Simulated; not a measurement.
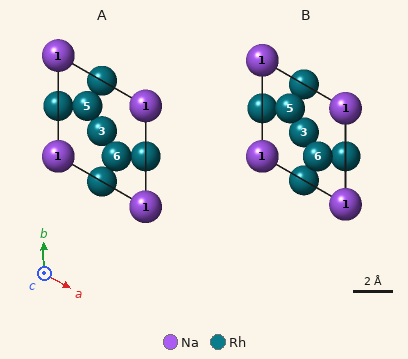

Two geometries of crystalline NaRh5 (a generated structure, set up in P6/mmm), drawn at one scale. One is the start of a relaxation, the other its converged end. Style: spheres-only. Shown: the cell of the calculation, along the c axis.

All numbers below come from DFT, PAW plane waves, PBE. (plane-wave cutoff 420 eV; k-point mesh 6 × 6 × 6; occupations methfessel paxton; smearing width 0.1144 eV; no spin polarisation; cell and atoms relaxed; at most 60 steps)

### Which of the two is the end point?

Structure A is the relaxed one. The start is a swapped structure. No atom moves by more than 0.005 Å relative to the cell. The volume changes by +14.1 %, with a = b 4.974 → 5.221 Å (+5.0 %), c 4.144 → 4.291 Å (+3.5 %). Near-neighbour distances that change, for instance: Na–Rh 2.871 → 3.014 Å, Na–Rh 3.237 → 3.379 Å, Rh–Rh 2.487 → 2.611 Å, Rh–Rh 2.521 → 2.622 Å. The space group stays P6/mmm (No. 191). The energy falls by 155 meV per atom in 5 accepted moves (7 points after the start). All forces vanish by symmetry, so only the cell relaxes. The pressure goes from 27.51 to 0.00 GPa. The SCF was repeated twice at an unchanged geometry on a basis and grid sized afresh for the cell, which shifted the energy by 1.3 meV per atom at most.

Run time: the run behind this (6 atoms in its input) needed 51 s of wall time on 2 threads of Arm Neoverse V2, with a peak memory of 0.45 GiB. Command: `dft run input.yaml --threads 2 --pin off --max-ram 3584MiB --backend cpu --events-out ev --progress --plain --runs-dir out`. The host was shared, and the program was a development build.
